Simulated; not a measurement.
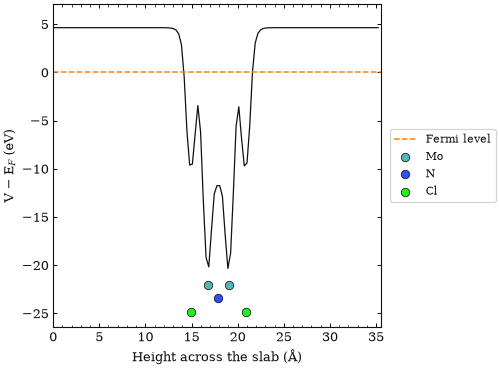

Plane-averaged electrostatic potential energy of an electron across the slab; circles at the bottom mark the heights of the atoms.

Structure: Mo₂NCl₂ (slab), 5 atoms in the cell, M2XT2-hcp type.

Method: DFT PBE+D3(BJ), spin-orbit coupling, plane waves, PAW, 15×15×1 k mesh, 420 eV cutoff.

What is the work function?

The work function is 4.65 eV, the same on both faces. The two vacuum levels agree, so the slab has no net dipole along its normal.

How thick are slab and vacuum?

The outermost atoms are 6.0 Å apart, which leaves 29.5 Å of vacuum in a cell 35.5 Å high.

Timing: the PBE+D3(BJ) single point with spin-orbit coupling behind this (5 atoms in its input) took 2.5 min of wall time on 2 threads (processor not recorded). The program was a development build.
